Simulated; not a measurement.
# MoCl4O (charge −1): geometry relaxation

The run: geometry relaxation of MoCl4O, charge −1, multiplicity 2. Method and program: wB97X-V/def2-SVP, UKS, core potentials def2-SVP.

The geometry comes from this level: PBE0-D4/def2-TZVP. Figures and captions count atoms from 1; the log counts them from 0 in places.

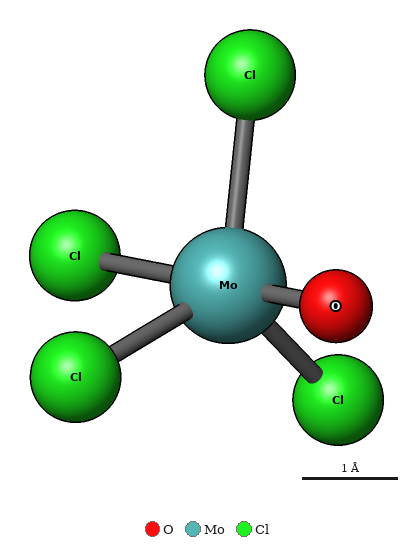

Fig. 1: The structure as given in the input (ball-and-stick view, seen at a tilt). Sticks mark near contacts. Bond lengths as drawn: Cl–Mo 2.23 to 2.37 Å and Mo–O 1.67 Å.

## Key numbers

```csv
quantity,value
outcome,converged
total energy,−1983.588943 hartree
basis functions,117
largest force,0.001 eV/Å
⟨S²⟩,0.755
SCF solution under orbital rotations,stable
hardware,"8 threads of Arm Neoverse V1, 24 GiB of memory available, shared host"
wall time,4.1 min (CPU time 32 min)
peak memory,0.95 GiB
```

## Input file
```yaml
basis:
  gaussian:
    orbitals: def2-SVP
crystal:
  periodic: [false, false, false]
  atoms:
    - {symbol: O, position_ang: [-0.647300, -1.552840, 0.739910]}
    - {symbol: Mo, position_ang: [-0.060260, -0.144860, 0.068810]}
    - {symbol: Cl, position_ang: [2.064980, -0.754570, 0.382320]}
    - {symbol: Cl, position_ang: [-1.047850, -0.541190, -1.894310]}
    - {symbol: Cl, position_ang: [0.775250, 1.861870, -0.884910]}
    - {symbol: Cl, position_ang: [-1.084830, 1.131590, 1.588170]}
total_charge: -1
magnetization:
  spin_polarized: true
  initial_magnetization: 1
hamiltonian:
  xc: {name: wB97X-V}
relax: {}
```

Command:
```bash
dft run job.yaml --threads 8 --pin off --max-ram 17400MiB --events-out events.jsonl --progress --plain --runs-dir runs
```

## What the program printed
```
The last accepted step is kept in runs//last_step.txt (removed where the run ends without a failure and the disk answers)
Functional definition: wB97X-V
  name "wB97X-V"
  parameter omega = 0.3/bohr
  parameter cx = 0.167
  parameter cx1 = 0.603
  parameter cx2 = 1.194
  parameter css0 = 0.556
  parameter css1 = -0.257
  parameter cos0 = 1.219
  parameter cos1 = -1.850
  parameter b = 6.0
  parameter c = 0.01
  exchange = spin_sum(e_x_unif_sr(omega)*poly(b97_u_x, 1 - cx, cx1, cx2)) + cx*exact_x_sr(omega) + exact_x_lr(omega)
  correlation = spin_sum(e_c_pw_same_spin*poly(b97_u_same, css0, css1))
      + integral(e_c_pw_opposite_spin*poly(b97_u_opposite, cos0, cos1)) + vv10(b, c)
1189 factors; integrals over basis functions are off by at most 1.8e-4 eV
330 factors; integrals over basis functions are off by at most 4.6e-7 eV
mean field evaluation 1: about -53965.9142 eV, gradient 4.3e1 eV
mean field evaluation 2: about -53903.1096 eV, gradient 1.4e2 eV
mean field evaluation 4: about -53974.0846 eV, gradient 5.7e0 eV
mean field evaluation 8: about -53974.3131 eV, gradient 3.9e-1 eV
mean field evaluation 16: about -53974.3466 eV, gradient 1.4e-2 eV
mean field evaluation 32: about -53974.3476 eV, gradient 4.0e-4 eV
mean field evaluation 64: about -53974.3467 eV, gradient 2.7e-7 eV
mean field evaluation 96: about -53974.1598 eV, gradient 1.2e0 eV
mean field -53974.34762837 eV, -1983.5206902159 hartree, gradient 6.3e-9 eV, S^2 0.754439; 6 other end points of the search recorded, 0 dependent functions left out
the calculation of the forces begins
reference -53974.34762508 eV, -1983.5206900949 hartree; 46, 45 occupied and 71, 72 virtual orbitals, 1189 factors
relax step   1: F+E_penalty+E_count = -53974.34762837 eV  Δ(F+E_penalty+E_count) = +0.000e0 eV  max|allowed force component| = 2.196e0 eV/Å  Δτ_max = 0.0000 Å  (558 SCF iters, accepted)
these checks for a lower state are left out or cut short: starts, cluster_reference, orbital_swaps, neighbouring_geometries, increment
1189 factors; integrals over basis functions are off by at most 1.0e-4 eV
330 factors; integrals over basis functions are off by at most 4.8e-7 eV
mean field -53974.82426650 eV, -1983.5382063441 hartree, gradient 8.2e-6 eV, S^2 0.756523; 1 other end points of the search recorded, 0 dependent functions left out
[... from here on the field's lines of each further geometry are left out, up to the last ...]
relax step   2: F+E_penalty+E_count = -53974.82426650 eV  Δ(F+E_penalty+E_count) = -4.766e-1 eV  max|allowed force component| = 1.095e0 eV/Å  Δτ_max = 0.1979 Å  (101 SCF iters, accepted)
relax step   3: F+E_penalty+E_count = -53974.92211499 eV  Δ(F+E_penalty+E_count) = -9.785e-2 eV  max|allowed force component| = 9.123e-1 eV/Å  Δτ_max = 0.1567 Å  (81 SCF iters, accepted)
relax step   4: F+E_penalty+E_count = -53975.08158417 eV  Δ(F+E_penalty+E_count) = -1.595e-1 eV  max|allowed force component| = 1.170e0 eV/Å  Δτ_max = 0.1959 Å  (80 SCF iters, accepted)
relax step   5: F+E_penalty+E_count = -53975.25332060 eV  Δ(F+E_penalty+E_count) = -1.717e-1 eV  max|allowed force component| = 1.650e0 eV/Å  Δτ_max = 0.2000 Å  (82 SCF iters, accepted)
relax step   6: F+E_penalty+E_count = -53975.45131872 eV  Δ(F+E_penalty+E_count) = -1.980e-1 eV  max|allowed force component| = 2.061e0 eV/Å  Δτ_max = 0.1952 Å  (62 SCF iters, accepted)
relax step   7: F+E_penalty+E_count = -53975.67318191 eV  Δ(F+E_penalty+E_count) = -2.219e-1 eV  max|allowed force component| = 1.858e0 eV/Å  Δτ_max = 0.1966 Å  (62 SCF iters, accepted)
relax step   8: F+E_penalty+E_count = -53975.86433687 eV  Δ(F+E_penalty+E_count) = -1.912e-1 eV  max|allowed force component| = 1.449e0 eV/Å  Δτ_max = 0.2000 Å  (60 SCF iters, accepted)
relax step   9: F+E_penalty+E_count = -53976.03196933 eV  Δ(F+E_penalty+E_count) = -1.676e-1 eV  max|allowed force component| = 1.315e0 eV/Å  Δτ_max = 0.1948 Å  (55 SCF iters, accepted)
relax step  10: F+E_penalty+E_count = -53976.12786368 eV  Δ(F+E_penalty+E_count) = -9.589e-2 eV  max|allowed force component| = 1.027e0 eV/Å  Δτ_max = 0.2000 Å  (51 SCF iters, accepted)
relax step  11: F+E_penalty+E_count = -53976.18732152 eV  Δ(F+E_penalty+E_count) = -5.946e-2 eV  max|allowed force component| = 5.222e-1 eV/Å  Δτ_max = 0.2000 Å  (51 SCF iters, accepted)
relax step  12: F+E_penalty+E_count = -53976.20480328 eV  Δ(F+E_penalty+E_count) = -1.748e-2 eV  max|allowed force component| = 2.057e-2 eV/Å  Δτ_max = 0.1776 Å  (47 SCF iters, accepted)
relax step  13: F+E_penalty+E_count = -53976.20481340 eV  Δ(F+E_penalty+E_count) = -1.012e-5 eV  max|allowed force component| = 3.130e-2 eV/Å  Δτ_max = 0.0057 Å  (42 SCF iters, accepted)
the calculation of the forces begins
reference -53976.20487627 eV, -1983.5889428173 hartree; 46, 45 occupied and 71, 72 virtual orbitals, 1193 factors
relax step  14: F+E_penalty+E_count = -53976.20487961 eV  Δ(F+E_penalty+E_count) = -6.622e-5 eV  max|allowed force component| = 4.923e-4 eV/Å  Δτ_max = 0.0026 Å  (41 SCF iters, accepted)
1193 factors; integrals over basis functions are off by at most 1.9e-4 eV
330 factors; integrals over basis functions are off by at most 5.3e-7 eV
mean field evaluation 224: about -53976.2049 eV, gradient 3.2e-4 eV
```

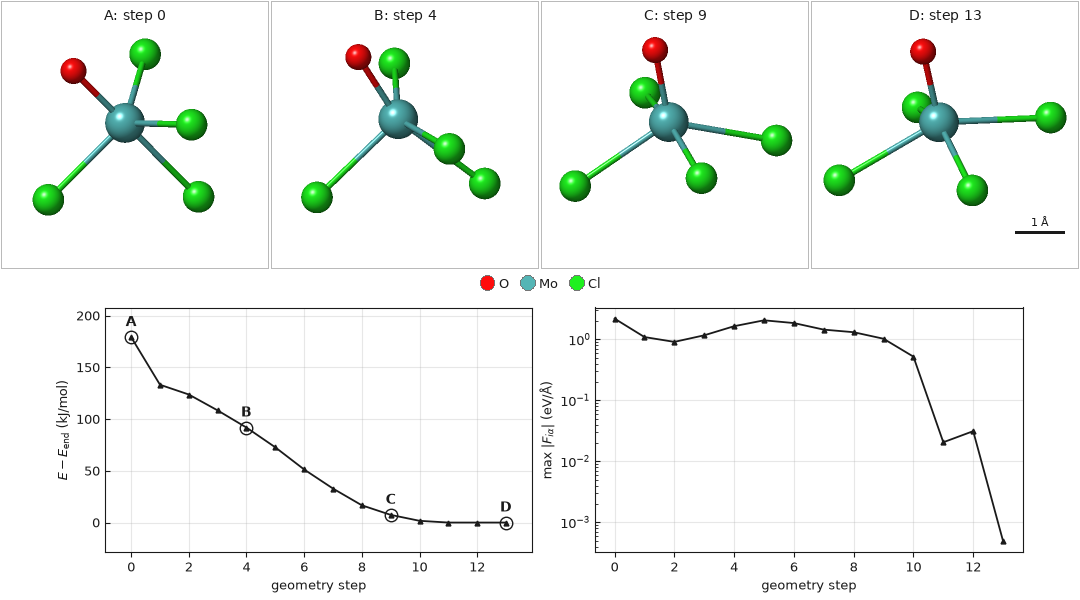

Fig. 2: Frames of the relaxation (ball-and-stick view, seen at an oblique angle) above the curves, on which the letters mark them (the first geometry is step 0 here and step 1 in the log).

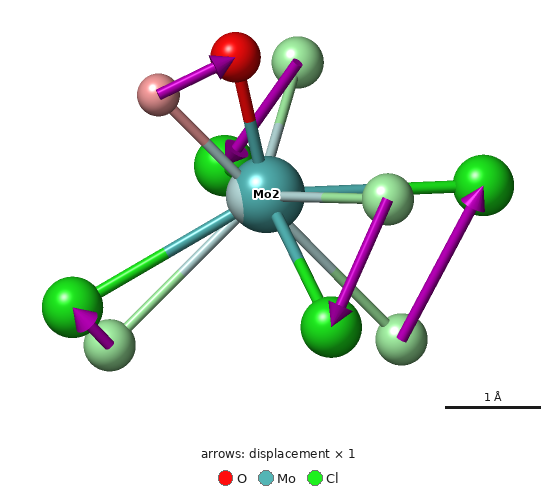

Fig. 3: Start (faint) and end (solid) with the displacements as pink arrows, at true length (ball-and-stick view, seen at an oblique angle). The two geometries are laid on each other by the best rigid fit. Cl5 moves most after the best rigid fit: 1.89 Å. By element the largest moves are Cl 1.89 Å, O 0.91 Å, Mo 0.08 Å. Among the contacts that change: Mo2–Cl3 2.233 → 2.362 Å, O1–Mo2 1.667 → 1.633 Å, Mo2–Cl5 2.374 → 2.362 Å. Among the angles that change: O1–Mo2–Cl5 179.9° → 105.2°, Cl4–Mo2–Cl5 87.3° → 149.6°, Cl3–Mo2–Cl4 119.7° → 86.1°. Over 13 geometry steps the energy falls by 179.2 kJ/mol. The largest force component goes from 2.2 to 0.00049 eV/Å. (Atoms are counted from 1 in the order of the input.)

```
mean field -53976.20487961 eV, -1983.5889429401 hartree, gradient 2.3e-5 eV, S^2 0.754947; 1 other end points of the search recorded, 0 dependent functions left out
the calculation of the forces begins
reference -53976.20487627 eV, -1983.5889428173 hartree; 46, 45 occupied and 71, 72 virtual orbitals, 1193 factors
Total energy: -53976.20487627 eV, -1983.5889428173 hartree
Atom 0 at    -0.065414    -1.036816     1.437203 Å, force    -0.000214     0.000431     0.000166 eV/Å
Atom 1 at    -0.005179    -0.081922     0.113592 Å, force     0.000166    -0.000178    -0.000492 eV/Å
Atom 2 at     1.875217    -0.830667    -1.103869 Å, force    -0.000105     0.000019    -0.000045 eV/Å
Atom 3 at    -1.301023    -1.199348    -1.514592 Å, force     0.000172    -0.000113    -0.000069 eV/Å
Atom 4 at     1.336216     1.758753     0.739161 Å, force     0.000211    -0.000097     0.000145 eV/Å
Atom 5 at    -1.839826     1.390000     0.328495 Å, force    -0.000230    -0.000063     0.000296 eV/Å
Dipole moment:    -0.003794    -0.059942     0.083172 e Å
```

## Trajectory as extended XYZ (Å, eV, eV/Å), 14 frames, from step=1 to step=14
```
6
Properties=species:S:1:pos:R:3:forces:R:3 step=1 energy=-53974.34763
O    -0.6473   -1.5528    0.7399   -0.2787  -0.4485  -0.0893
Mo   -0.0603   -0.1449    0.0688   -0.3875  -1.3098   1.1593
Cl    2.0650   -0.7546    0.3823    2.1963  -0.5592  -0.1146
Cl   -1.0478   -0.5412   -1.8943   -0.8535  -0.3972  -1.6954
Cl    0.7752    1.8619   -0.8849    0.5291   1.1982  -0.4756
Cl   -1.0848    1.1316    1.5882   -1.2058   1.5165   1.2156
6
Properties=species:S:1:pos:R:3:forces:R:3 step=2 energy=-53974.82427
O    -0.6950   -1.6232    0.7128    0.5838   1.0948  -0.1256
Mo   -0.0527   -0.1786    0.1567   -0.2726  -0.6249   0.2377
Cl    2.2249   -0.8059    0.2864   -0.2906  -0.0883  -0.1568
Cl   -1.0795   -0.5974   -1.9143    0.1550   0.1579   0.1124
Cl    0.8246    1.9338   -0.8572   -0.1226  -0.3059   0.1590
Cl   -1.2223    1.2713    1.6156   -0.0530  -0.2336  -0.2268
6
Properties=species:S:1:pos:R:3:forces:R:3 step=3 energy=-53974.92212
O    -0.6274   -1.5780    0.8467    0.4013   0.9123  -0.3833
Mo   -0.0466   -0.1689    0.1597   -0.2753  -0.5424   0.0846
Cl    2.2090   -0.8848    0.1799   -0.1193  -0.0660  -0.1922
Cl   -1.0448   -0.5515   -1.9266    0.1085  -0.0817   0.3763
Cl    0.8395    1.9360   -0.8158   -0.0014  -0.1722   0.2872
Cl   -1.3297    1.2472    1.5560   -0.1138  -0.0501  -0.1727
6
Properties=species:S:1:pos:R:3:forces:R:3 step=4 energy=-53975.08158
O    -0.5512   -1.5127    0.9652    0.5279   1.1700  -0.4897
Mo   -0.0342   -0.1414    0.1527   -0.4665  -1.0566   0.2786
Cl    2.1852   -0.9636    0.0022   -0.0103  -0.0652  -0.2260
Cl   -1.0430   -0.5969   -1.8924    0.1160   0.0206   0.3066
Cl    0.9111    1.9709   -0.6639    0.0348  -0.1272   0.2734
Cl   -1.4678    1.2437    1.4362   -0.2019   0.0583  -0.1429
6
Properties=species:S:1:pos:R:3:forces:R:3 step=5 energy=-53975.25332
O    -0.4639   -1.4592    1.0988    0.6822   1.6500  -0.8656
Mo   -0.0223   -0.1311    0.1618   -0.5909  -1.4568   0.5586
Cl    2.1650   -1.0288   -0.1741   -0.1219  -0.0068  -0.1969
Cl   -1.0477   -0.6045   -1.8596    0.1052   0.0045   0.3455
Cl    0.9797    1.9823   -0.5234    0.0307  -0.1858   0.3788
Cl   -1.6108    1.2412    1.2965   -0.1053  -0.0051  -0.2204
6
Properties=species:S:1:pos:R:3:forces:R:3 step=6 energy=-53975.45132
O    -0.3715   -1.3961    1.2153    0.7004   2.0605  -1.4112
Mo   -0.0214   -0.1317    0.1452   -0.4614  -1.6158   1.3961
Cl    2.1337   -1.0606   -0.3325   -0.1777  -0.0121  -0.2221
Cl   -1.0800   -0.6405   -1.8276    0.0225  -0.0444   0.1297
Cl    1.0499    1.9835   -0.3412   -0.0077  -0.2928   0.3699
Cl   -1.7107    1.2453    1.1408   -0.0761  -0.0954  -0.2624
6
Properties=species:S:1:pos:R:3:forces:R:3 step=7 energy=-53975.67318
O    -0.2875   -1.3176    1.3095    0.6120   1.8576  -1.2701
Mo   -0.0060   -0.1092    0.1707   -0.4219  -1.5172   1.1237
Cl    2.0737   -1.1012   -0.5131   -0.2190   0.0676  -0.0828
Cl   -1.0767   -0.6713   -1.7775   -0.0464  -0.0584   0.0268
Cl    1.1293    1.9748   -0.1776   -0.0577  -0.2557   0.4317
Cl   -1.8328    1.2245    0.9880    0.1331  -0.0938  -0.2294
6
Properties=species:S:1:pos:R:3:forces:R:3 step=8 energy=-53975.86434
O    -0.2317   -1.2470    1.3472    0.4914   1.4495  -0.9764
Mo   -0.0026   -0.0977    0.1572   -0.3424  -1.2144   0.8943
Cl    2.0370   -1.0857   -0.6398   -0.2188   0.0663  -0.0493
Cl   -1.1215   -0.7691   -1.7409   -0.0294  -0.0014  -0.0166
Cl    1.1871    1.9569    0.0131   -0.0349  -0.1916   0.3434
Cl   -1.8683    1.2425    0.8632    0.1340  -0.1084  -0.1954
6
Properties=species:S:1:pos:R:3:forces:R:3 step=9 energy=-53976.03197
O    -0.1228   -1.1263    1.4304    0.1230   0.7927  -0.9102
Mo   -0.0157   -0.1096    0.1244    0.1757  -0.4535   1.3147
Cl    1.9611   -1.0784   -0.7387    0.1518  -0.1030  -0.2564
Cl   -1.1584   -0.8085   -1.7480   -0.2012  -0.2071  -0.2340
Cl    1.2154    1.9043    0.1985   -0.0189  -0.1544   0.1831
Cl   -1.8795    1.2184    0.7334   -0.2304   0.1254  -0.0972
6
Properties=species:S:1:pos:R:3:forces:R:3 step=10 energy=-53976.12786
O    -0.0997   -1.0856    1.4266    0.0895   0.5983  -0.6833
Mo   -0.0120   -0.0922    0.1116    0.1324  -0.3963   1.0270
Cl    1.9373   -1.0160   -0.8553    0.0998  -0.0558  -0.1936
Cl   -1.2130   -0.9444   -1.6823   -0.1307  -0.1217  -0.1628
Cl    1.2710    1.8712    0.3878   -0.0458  -0.1230   0.1002
Cl   -1.8836    1.2671    0.6116   -0.1453   0.0985  -0.0875
6
Properties=species:S:1:pos:R:3:forces:R:3 step=11 energy=-53976.18732
O    -0.0807   -1.0578    1.4303    0.0517   0.3243  -0.3562
Mo   -0.0075   -0.0838    0.1110    0.0590  -0.2207   0.5222
Cl    1.9072   -0.9284   -0.9871    0.0437  -0.0115  -0.0864
Cl   -1.2611   -1.0808   -1.5983   -0.0630  -0.0523  -0.0745
Cl    1.3114    1.8208    0.5770   -0.0367  -0.0835   0.0402
Cl   -1.8693    1.3301    0.4670   -0.0547   0.0437  -0.0453
6
Properties=species:S:1:pos:R:3:forces:R:3 step=12 energy=-53976.20480
O    -0.0653   -1.0382    1.4348    0.0036   0.0149   0.0025
Mo   -0.0042   -0.0803    0.1134   -0.0119  -0.0206  -0.0043
Cl    1.8749   -0.8316   -1.1048   -0.0017   0.0102   0.0032
Cl   -1.3021   -1.2008   -1.5122    0.0078   0.0073   0.0014
Cl    1.3371    1.7606    0.7422   -0.0060  -0.0127  -0.0053
Cl   -1.8404    1.3903    0.3267    0.0081   0.0009   0.0026
6
Properties=species:S:1:pos:R:3:forces:R:3 step=13 energy=-53976.20481
O    -0.0654   -1.0374    1.4385   -0.0057  -0.0103   0.0050
Mo   -0.0065   -0.0838    0.1140    0.0234   0.0313  -0.0059
Cl    1.8756   -0.8282   -1.1034   -0.0039  -0.0092  -0.0023
Cl   -1.3010   -1.1998   -1.5154   -0.0042  -0.0039   0.0006
Cl    1.3355    1.7577    0.7376   -0.0015  -0.0014   0.0037
Cl   -1.8381    1.3916    0.3287   -0.0082  -0.0064  -0.0010
6
Properties=species:S:1:pos:R:3:forces:R:3 step=14 energy=-53976.20488
O    -0.0654   -1.0368    1.4372   -0.0002   0.0004   0.0002
Mo   -0.0052   -0.0819    0.1136    0.0002  -0.0002  -0.0005
Cl    1.8752   -0.8307   -1.1039   -0.0001   0.0000   0.0000
Cl   -1.3010   -1.1993   -1.5146    0.0002  -0.0001  -0.0001
Cl    1.3362    1.7588    0.7392    0.0002  -0.0001   0.0001
Cl   -1.8398    1.3900    0.3285   -0.0002  -0.0001   0.0003
```

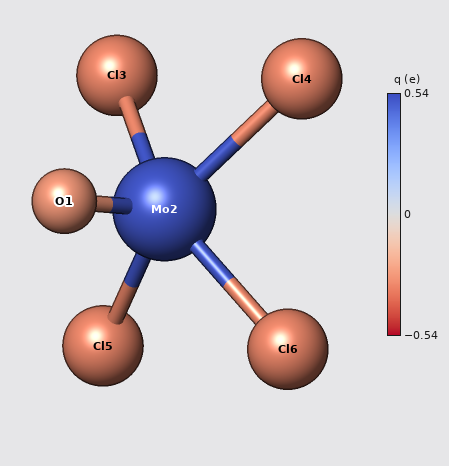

Fig. 4: Mulliken charges, as the colour of each atom (ball-and-stick view, seen at a tilt; atoms are numbered from 1 in the order of the input; Mulliken charges depend strongly on the basis). By element: O −0.27, Mo +0.51 and Cl −0.31 e.
